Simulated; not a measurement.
# Barriers and T(E) in SiC/AlN/ZrN, part 5 of 6

Aim: where the metal's Fermi level sits in the semiconductor's gap in SiC/AlN/ZrN, and what the stack passes. The semiconductor is SiC zinc blende(111), undoped, with its far face capped by hydrogen, and the metal is ZrN rock salt(111), with AlN zinc blende(111) between them (whole bilayers). After relaxation the nearest pair at the metal is Zr–Al at 3.25 Å, at a slant. The common net has a side of 3.097 Å, which strains the semiconductor by +0.0 %, the layer between by -0.5 % and the metal by -4.8 %, against typed lattice constants near PBE's. The first steps treat the bulk crystals alone.

PBE DFT, plane waves, PAW files (the session's first sound run).

So far, transmission at the Fermi level (a spin, zone mean): step 5 (the contact's transmission, atomic planes in the barrier 4 …) 0.00115. Also channels of the lower lead: step 5 0.0278.

**6. T(E) from the semiconductor into the metal, atomic planes in the barrier 6, gap between the electrodes 10.38 Å**

Level of this step: PBE DFT, plane waves, PAW files; ballistic transmission by layer matching between semi-infinite leads.

System of this step: SiC/AlN/ZrN. The cell holds 34 atoms: 7 C, 7 Si, 9 N, 3 Al, 7 Zr and 1 H. Its edges and angles: a = 3.097 Å, b = 3.097 Å, c = 57.780 Å, α = 90.0°, β = 90.0°, γ = 120.0°. Regions: left electrode, 14 atoms (7 C and 7 Si); barrier, 6 atoms (3 N and 3 Al); right electrode, 13 atoms (7 Zr and 6 N). Vacuum lies along c.

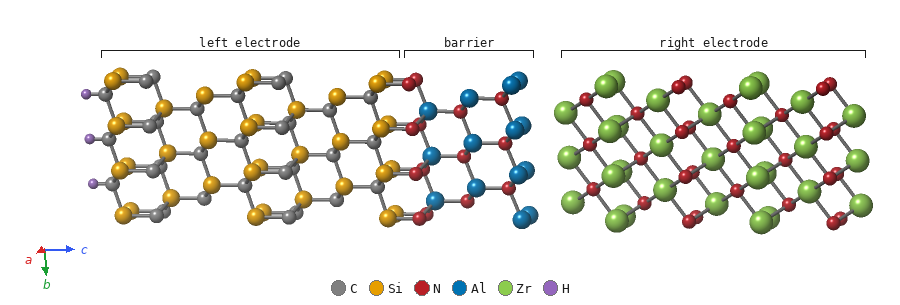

The cell of this step (carbon grey, silicon orange, nitrogen red, aluminium blue, zirconium green, hydrogen purple). Bonds to atoms that aren't drawn are left out. 1×3×1 cells are drawn. Some periodic images of atoms are drawn too.

A thicker layer between them.

File input.yaml:

```yaml
crystal:
  lattice:
    - [3.097, 0.0, 0.0]
    - [-1.5485, 2.6820806755, 0.0]
    - [0.0, 0.0, 57.7797427804]
  atoms:
    - { symbol: C, position: [0.66666667, 0.33333333, 0.14018754] }
    - { symbol: Si, position: [0.0, 0.0, 0.1511275218] }
    - { symbol: C, position: [0.0, 0.0, 0.1839515359] }
    - { symbol: Si, position: [0.33333333, 0.66666667, 0.1948915178] }
    - { symbol: C, position: [0.33333333, 0.66666667, 0.2277155319] }
    - { symbol: Si, position: [0.66666667, 0.33333333, 0.2386555137] }
    - { symbol: C, position: [0.66666667, 0.33333333, 0.2714795279] }
    - { symbol: Si, position: [0.0, 0.0, 0.2824195097] }
    - { symbol: C, position: [0.0, 0.0, 0.3152435239] }
    - { symbol: Si, position: [0.33333333, 0.66666667, 0.3261835057] }
    - { symbol: C, position: [0.33333333, 0.66666667, 0.3590075199] }
    - { symbol: Si, position: [0.66666667, 0.33333333, 0.3699475017] }
    - { symbol: C, position: [0.66666667, 0.33333333, 0.4029823908] }
    - { symbol: Si, position: [0.0, 0.0, 0.4133654546] }
    - { symbol: "N", position: [0.0, 0.0, 0.4444803819] }
    - { symbol: Al, position: [0.33333333, 0.66666667, 0.4566406985] }
    - { symbol: "N", position: [0.33333333, 0.66666667, 0.488689699] }
    - { symbol: Al, position: [0.66666667, 0.33333333, 0.5008942034] }
    - { symbol: "N", position: [0.66666667, 0.33333333, 0.5330372531] }
    - { symbol: Al, position: [0.0, 0.0, 0.5461047551] }
    - { symbol: Zr, position: [0.33333333, 0.66666667, 0.5930942632] }
    - { symbol: "N", position: [0.66666667, 0.33333333, 0.6169230056] }
    - { symbol: Zr, position: [0.0, 0.0, 0.6402388622] }
    - { symbol: "N", position: [0.33333333, 0.66666667, 0.6641000034] }
    - { symbol: Zr, position: [0.66666667, 0.33333333, 0.6879611446] }
    - { symbol: "N", position: [0.0, 0.0, 0.7118222858] }
    - { symbol: Zr, position: [0.33333333, 0.66666667, 0.735683427] }
    - { symbol: "N", position: [0.66666667, 0.33333333, 0.7595445681] }
    - { symbol: Zr, position: [0.0, 0.0, 0.7834057093] }
    - { symbol: "N", position: [0.33333333, 0.66666667, 0.8072668505] }
    - { symbol: Zr, position: [0.66666667, 0.33333333, 0.8311279917] }
    - { symbol: "N", position: [0.0, 0.0, 0.8549891329] }
    - { symbol: Zr, position: [0.33333333, 0.66666667, 0.8788502741] }
    - { symbol: H, position: [0.66666667, 0.33333333, 0.1211497259] }
kpoints:
  mp_grid: { grid: [12, 12, 1] }
scf:
  occupations: { method: fermi_dirac, width: 0.1 }
  max_iter: 150
hamiltonian:
  xc: pbe
efield:
  axis: 3
  dipole_correction: true
output:
  transmission:
    kmesh: [18, 18]
    e_range: [-2.5, 2.5]
    de: 0.05
    leads: [[5, 7], [26, 28]]
  dos: { projected: true, e_range: [-6, 5], de: 0.05 }
  write_potential: true
  write_density: true
  volumetric_format: npy
```

On the command line:

```sh
dft run input.yaml --threads 4 --pin off --max-ram 16384MiB --backend cpu --events-out ev --progress --plain --runs-dir out
```

Numbers of over 12 decimals in the logs are rounded to 6 here.

The log of the run:

```text
[...]
Crystal: 34 atoms, lattice volume = 479.942 Å³
Basis set: ecut = 420 eV, 9337 PW (Γ)
Bands: 132, of which v1, the nominal top of the filled ones, is band 98 counted from 1 (97 counted from 0)
Symmetry: 6 space group operations
[...]
k-points: 19 of 144 (time reversal used)
[...]
SCF iter   1: F=—  HF=-40608.416490 eV  |F-HF|=—  |Δ(HF+E_count)|=         —  Δρ=1.01e-2  dr2=5.60e1  ethr=1.77e-3  p=-0.070 e·Å  D=-2.63e-2 V/Å  ΔV_dip=1.52 eV  dr2_dipole=4.68e0  V_vac-E_F(+/−)=5.30/3.86 eV  ⟨swp⟩=8.9  Hψ=12785  notcnv=0  defer=157
[...]
SCF iter  15: F=-40607.726469 eV  HF=-40607.726469 eV  |F-HF|=6.03e-8  |Δ(HF+E_count)|=   7.53e-9  Δρ=1.65e-6  dr2=4.59e-8  ethr=5.13e-11  p=-0.080 e·Å  D=-3.01e-2 V/Å  ΔV_dip=1.74 eV  dr2_dipole=3.11e-8  V_vac-E_F(+/−)=4.46/2.75 eV  ⟨swp⟩=21.5  Hψ=12958  notcnv=0
[...]
SCF 1 converged in 15 iterations: F = -40607.726469 eV  dr2 = 4.59e-8
[...]
transmission: 189 of 1887 steps passed
transmission: 378 of 1887 steps passed
[...]
transmission: 1887 of 1887 steps passed
[...]
SCF converged after 15 iterations
Free energy (F): -40607.726469 eV
[...]
Internal energy: -40607.514184 eV  (E = F + TS)
E sigma→0 (E₀):  -40607.620327 eV
Entropy (-TS):   -0.212285 eV (-6.244 meV/atom)
Fermi energy:    9.890584 eV
Dipole field:    D = -0.030204 V/Å  (p = -0.080112 e·Å, saw-weighted, corrected)
Work function:   Φ+ = 4.4611 eV (in doubt: plateau slope 1.9e-1 eV/Å)   Φ− = 2.7449 eV
[...]
--- Band table (eV; the first three rows and the last of 19) ---
  k-point 0: bands = [... 94 lower, 8.9194, 9.3308, 9.7415, 9.9497, 9.9497, 10.3120, 10.3120, 10.3660, ... 30 higher]
  k-point 1: bands = [... 94 lower, 8.9897, 9.3046, 9.5534, 9.9079, 10.1344, 10.1364, 10.4289, 10.4696, ... 30 higher]
  k-point 2: bands = [... 94 lower, 8.6846, 9.0486, 9.4455, 9.7561, 10.0786, 10.4604, 10.6403, 10.6796, ... 30 higher]
  k-point 18: bands = [... 94 lower, 9.7351, 9.8650, 10.9118, 10.9413, 10.9488, 11.0569, 11.2554, 11.5245, ... 30 higher]
--- Transmission ---
  basis      : 73 plane waves across, 51 finite elements along
  points     : 37, standing for a mesh of 18 x 18
[...]
channels       : 2.777778e-2 a spin
[...]
slowest decay  : 0.0725 /Å at (0.4444, 0.0556)
[...]
channels       : 1.148148e0 a spin
[...]
slowest decay  : 0.0687 /Å at (0.2778, 0.2778)
  junction   : crystal 0 to crystal 1, 16.95 to 42.33 Å
    transmission   : 3.156566e-4 a spin
[...]
```

Wall time 2.7 min (4 threads of Arm Neoverse V2, shared host); peak memory 2.4 GiB.

Numbers from this step:

* free energy: -40607.7265 eV
* Fermi energy: 9.891 eV
* transmission at the Fermi level (a spin, zone mean): 3.16e-4
* potential step in the lower lead: 113.5 meV
* potential step in the upper lead: 40.2 meV

One spin. Transmission, zone mean against energy, zero at the Fermi level:

| energy (eV) | transmission, zone mean |
| --- | --- |
| -2.5000 | 3.5e-5 |
| -2.2500 | 2.7e-5 |
| -2.0000 | 1.3e-4 |
| -1.7500 | 0 |
| -1.5000 | 0 |
| -1.2500 | 0 |
| -1.0000 | 0 |
| -0.7500 | 0 |
| -0.5000 | 0 |
| -0.2500 | 0 |
| 0.0000 | 3.2e-4 |
| 0.2500 | 0.00394 |
| 0.5000 | 0.0566 |
| 0.6500 | 0.0945 |
| 0.7500 | 0.0525 |
| 1.0000 | 0.0249 |
| 1.2500 | 0.0175 |
| 1.5000 | 0.0249 |
| 1.7500 | 0.0361 |
| 2.0000 | 0.0516 |
| 2.2500 | 0.0682 |
| 2.5000 | 0.105 |

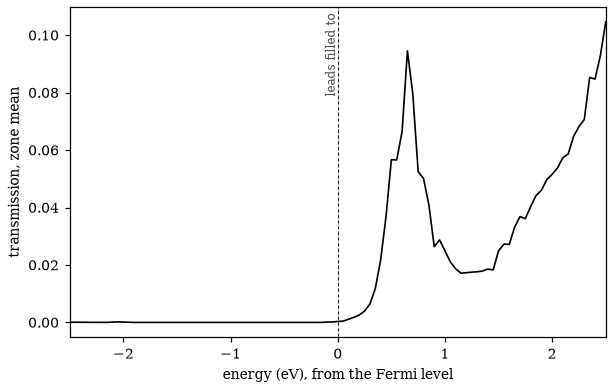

Transmission, zone mean, plotted against energy.

One spin. The open channels, zone mean by energy, zero at the Fermi level:

| energy (eV) | lower lead | upper lead |
| --- | --- | --- |
| -2.5000 | 0.972 | 0.201 |
| -2.2500 | 0.657 | 0.287 |
| -2.0000 | 0.435 | 0.417 |
| -1.7500 | 0.213 | 0.454 |
| -1.5000 | 0 | 0.583 |
| -1.2500 | 0 | 0.698 |
| -1.0000 | 0 | 0.772 |
| -0.7500 | 0 | 0.957 |
| -0.5000 | 0 | 1.03 |
| -0.2500 | 0 | 1.05 |
| 0.0000 | 0.0278 | 1.15 |
| 0.2500 | 0.0648 | 1.35 |
| 0.5000 | 0.139 | 1.5 |
| 0.7500 | 0.176 | 1.61 |
| 1.0000 | 0.306 | 1.59 |
| 1.2500 | 0.343 | 1.69 |
| 1.5000 | 0.472 | 1.78 |
| 1.7500 | 0.528 | 1.65 |
| 2.0000 | 0.602 | 1.77 |
| 2.2500 | 0.713 | 1.96 |
| 2.5000 | 0.898 | 1.85 |

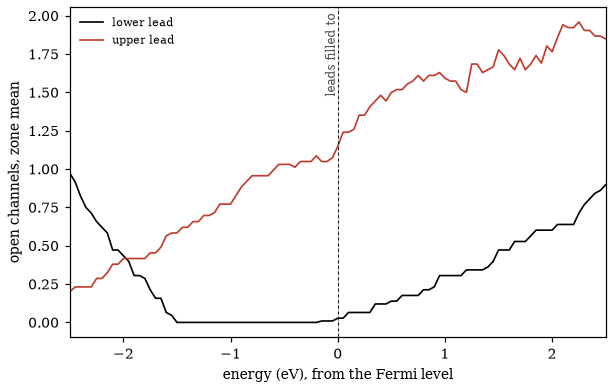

Open channels, zone mean against energy.

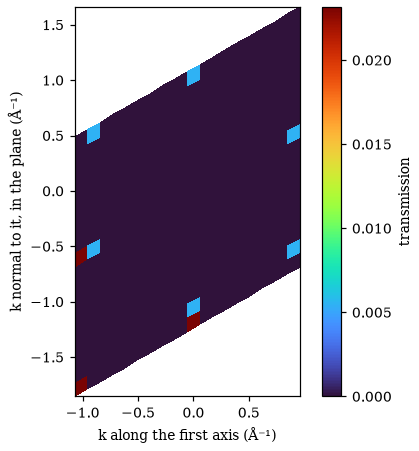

Transmission over k1 and k2. At 0.0000 eV from the Fermi level.

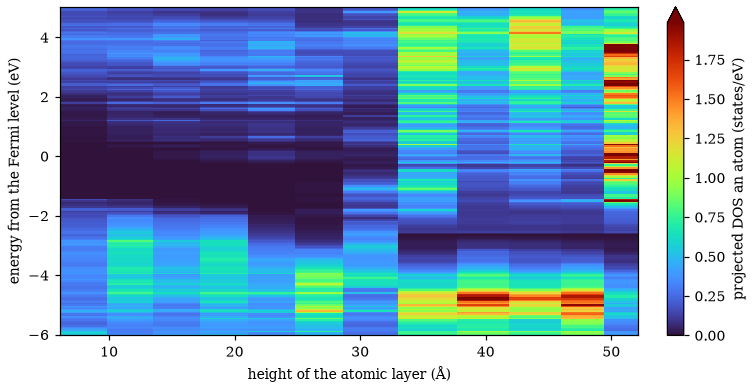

Projected DOS an atom over height of the atomic layer and energy from the Fermi level. Layers: H C Si C Si C Si C Si C Si C Si C Si N Al N Al N Al Zr N Zr N Zr N Zr N Zr N Zr N Zr; projections on atoms miss part of the total, and the computed bands can run out at the top of the range; a column is the mean of 3 neighbouring layers, the last of those left over.

The semiconductor's channels close between -1.55 and -0.15 eV. In the worse lead the potential repeats within 114 meV, which the program flags as too much for a lead, so a field runs through the lead, as a polar stacking gives, or the lead is short. At one or more of this run's solves the program warned of density in the dipole ramp over its bound, where dipole, forces and levels can be off.

**7. The contact's transmission, atomic planes in the barrier 8, gap between the electrodes 12.95 Å**

System of this step: SiC/AlN/ZrN. The cell holds 36 atoms: 7 C, 7 Si, 10 N, 4 Al, 7 Zr and 1 H. Its edges and angles: a = 3.097 Å, b = 3.097 Å, c = 60.342 Å, α = 90.0°, β = 90.0°, γ = 120.0°. Regions: left electrode, 14 atoms (7 C and 7 Si); barrier, 8 atoms (4 N and 4 Al); right electrode, 13 atoms (7 Zr and 6 N). Vacuum lies along c.

A thicker layer between them.

File input.yaml:

```yaml
crystal:
  lattice:
    - [3.097, 0.0, 0.0]
    - [-1.5485, 2.6820806755, 0.0]
    - [0.0, 0.0, 60.342133048]
  atoms:
    - { symbol: C, position: [0.66666667, 0.33333333, 0.1342345653] }
    - { symbol: Si, position: [0.0, 0.0, 0.1447099878] }
    - { symbol: C, position: [0.0, 0.0, 0.1761401511] }
    - { symbol: Si, position: [0.33333333, 0.66666667, 0.1866155735] }
    - { symbol: C, position: [0.33333333, 0.66666667, 0.2180457368] }
    - { symbol: Si, position: [0.66666667, 0.33333333, 0.2285211593] }
    - { symbol: C, position: [0.66666667, 0.33333333, 0.2599513226] }
    - { symbol: Si, position: [0.0, 0.0, 0.270426745] }
    - { symbol: C, position: [0.0, 0.0, 0.3018569083] }
    - { symbol: Si, position: [0.33333333, 0.66666667, 0.3123323308] }
    - { symbol: C, position: [0.33333333, 0.66666667, 0.3437624941] }
    - { symbol: Si, position: [0.66666667, 0.33333333, 0.3542379165] }
    - { symbol: C, position: [0.66666667, 0.33333333, 0.3858700001] }
    - { symbol: Si, position: [0.0, 0.0, 0.3958121537] }
    - { symbol: "N", position: [0.0, 0.0, 0.4256058054] }
    - { symbol: Al, position: [0.33333333, 0.66666667, 0.4372497419] }
    - { symbol: "N", position: [0.33333333, 0.66666667, 0.467937802] }
    - { symbol: Al, position: [0.66666667, 0.33333333, 0.4796240499] }
    - { symbol: "N", position: [0.66666667, 0.33333333, 0.5104021654] }
    - { symbol: Al, position: [0.0, 0.0, 0.5220884134] }
    - { symbol: "N", position: [0.0, 0.0, 0.5528665289] }
    - { symbol: Al, position: [0.33333333, 0.66666667, 0.5653791277] }
    - { symbol: Zr, position: [0.66666667, 0.33333333, 0.6103732563] }
    - { symbol: "N", position: [0.0, 0.0, 0.6331901264] }
    - { symbol: Zr, position: [0.33333333, 0.66666667, 0.6555158899] }
    - { symbol: "N", position: [0.66666667, 0.33333333, 0.6783637829] }
    - { symbol: Zr, position: [0.0, 0.0, 0.7012116759] }
    - { symbol: "N", position: [0.33333333, 0.66666667, 0.7240595689] }
    - { symbol: Zr, position: [0.66666667, 0.33333333, 0.746907462] }
    - { symbol: "N", position: [0.0, 0.0, 0.769755355] }
    - { symbol: Zr, position: [0.33333333, 0.66666667, 0.792603248] }
    - { symbol: "N", position: [0.66666667, 0.33333333, 0.815451141] }
    - { symbol: Zr, position: [0.0, 0.0, 0.8382990341] }
    - { symbol: "N", position: [0.33333333, 0.66666667, 0.8611469271] }
    - { symbol: Zr, position: [0.66666667, 0.33333333, 0.8839948201] }
    - { symbol: H, position: [0.66666667, 0.33333333, 0.1160051799] }
kpoints:
  mp_grid: { grid: [12, 12, 1] }
scf:
  occupations: { method: fermi_dirac, width: 0.1 }
  max_iter: 150
hamiltonian:
  xc: pbe
efield:
  axis: 3
  dipole_correction: true
output:
  transmission:
    kmesh: [18, 18]
    e_range: [-2.5, 2.5]
    de: 0.05
    leads: [[5, 7], [28, 30]]
  dos: { projected: true, e_range: [-6, 5], de: 0.05 }
  write_potential: true
  write_density: true
  volumetric_format: npy
```

The log of the run:

```text
[...]
Crystal: 36 atoms, lattice volume = 501.226 Å³
Basis set: ecut = 420 eV, 9729 PW (Γ)
Bands: 138, of which v1, the nominal top of the filled ones, is band 102 counted from 1 (101 counted from 0)
Symmetry: 6 space group operations
[...]
k-points: 19 of 144 (time reversal used)
[...]
points     : 37, standing for a mesh of 18 x 18
[...]
channels       : 2.777778e-2 a spin
[...]
slowest decay  : 0.0730 /Å at (0.4444, 0.0556)
[...]
channels       : 1.148148e0 a spin
[...]
slowest decay  : 0.0685 /Å at (0.2778, 0.2778)
  junction   : crystal 0 to crystal 1, 16.95 to 44.89 Å
    transmission   : 9.107196e-5 a spin
[...]
[key lines of the parts left out:]
SCF converged after 15 iterations
Free energy (F): -41531.886878 eV
Fermi energy:    9.878987 eV
Dipole field:    D = -0.028694 V/Å  (p = -0.079482 e·Å, saw-weighted, corrected)
Work function:   Φ+ = 4.4262 eV (in doubt: plateau slope 3.5e-1 eV/Å)   Φ− = 2.7515 eV
```

Run time: 2.9 min. Hardware: 4 threads; peak memory 2.6 GiB.

The semiconductor's channels close between -1.55 and -0.10 eV. In the worse lead the potential repeats within 113 meV, which the program flags as too much for a lead, so a field runs through the lead, as a polar stacking gives, or the lead is short. At one or more of this run's solves the program warned of density in the dipole ramp over its bound, where dipole, forces and levels can be off.

**8. The series together**

Times are for 4 threads of Arm Neoverse V2, shared host. The series side by side:

| no. | gap between the electrodes (Å) | potential step in the lower lead (meV) | time | memory (GiB) |
| --- | --- | --- | --- | --- |
| 1 | 7.82 | 105.3 | 2.4 min | 2.2 |
| 2 | 10.38 | 113.5 | 2.7 min | 2.4 |
| 3 | 12.95 | 113.2 | 2.9 min | 2.6 |

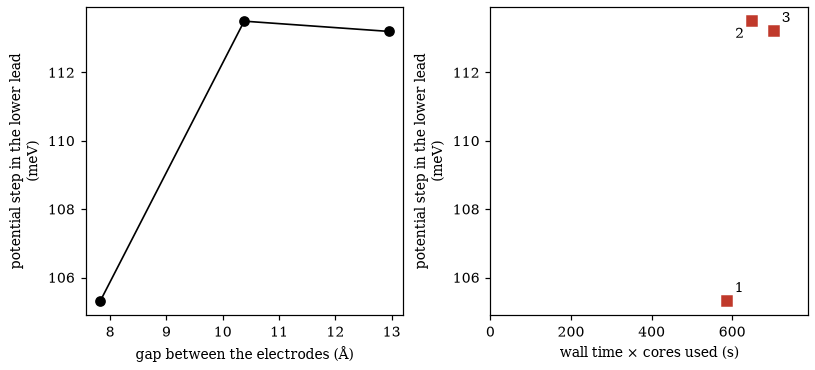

The series as plots; the last panel sets the first result against cost, with the runs numbered as in the table.

The runs together. Transmission, zone mean against energy, zero at the Fermi level:

| energy (eV) | 7.82 | 10.38 | 12.95 |
| --- | --- | --- | --- |
| -2.5000 | 2.8e-4 | 3.5e-5 | 6.0e-6 |
| -2.2500 | 2.7e-4 | 2.7e-5 | 3.5e-6 |
| -2.0000 | 0.00200 | 1.3e-4 | 1.3e-5 |
| -1.7500 | 0 | 0 | 0 |
| -1.5000 | 0 | 0 | 0 |
| -1.2500 | 0 | 0 | 0 |
| -1.0000 | 0 | 0 | 0 |
| -0.7500 | 0 | 0 | 0 |
| -0.5000 | 0 | 0 | 0 |
| -0.2500 | 0 | 0 | 0 |
| 0.0000 | 0.00115 | 3.2e-4 | 9.1e-5 |
| 0.2500 | 0.00910 | 0.00394 | 0.00126 |
| 0.5000 | 0.0444 | 0.0566 | 0.0403 |
| 0.6500 | 0.0680 | 0.0945 | 0.0577 |
| 0.7000 | 0.0671 | 0.0796 | 0.0824 |
| 0.7500 | 0.0575 | 0.0525 | 0.0487 |
| 0.8000 | 0.0728 | 0.0501 | 0.0319 |
| 0.9500 | 0.0723 | 0.0287 | 0.0177 |
| 1.0000 | 0.0646 | 0.0249 | 0.0161 |
| 1.2500 | 0.0395 | 0.0175 | 0.0166 |
| 1.5000 | 0.0532 | 0.0249 | 0.0253 |
| 1.7500 | 0.0535 | 0.0361 | 0.0304 |
| 1.8500 | 0.0732 | 0.0442 | 0.0306 |
| 2.0000 | 0.0586 | 0.0516 | 0.0339 |
| 2.2500 | 0.0704 | 0.0682 | 0.0458 |
| 2.3000 | 0.0746 | 0.0707 | 0.0522 |
| 2.4500 | 0.126 | 0.0929 | 0.0469 |
| 2.5000 | 0.109 | 0.105 | 0.0464 |

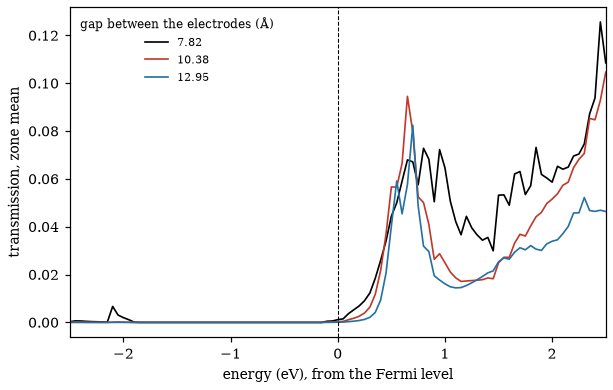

Transmission, zone mean against energy.

(Part 5 of 6 ends here.)

[Logs are printed without paths, hosts, clocks, repeated set-up lines and the standing remarks that a program may print on its own settings, such as how far it seeks lower states.]

[Hosts, paths, dates, database ids (printed as entryN), source tags and the programs' standing remarks are cut or masked in the printed files.]
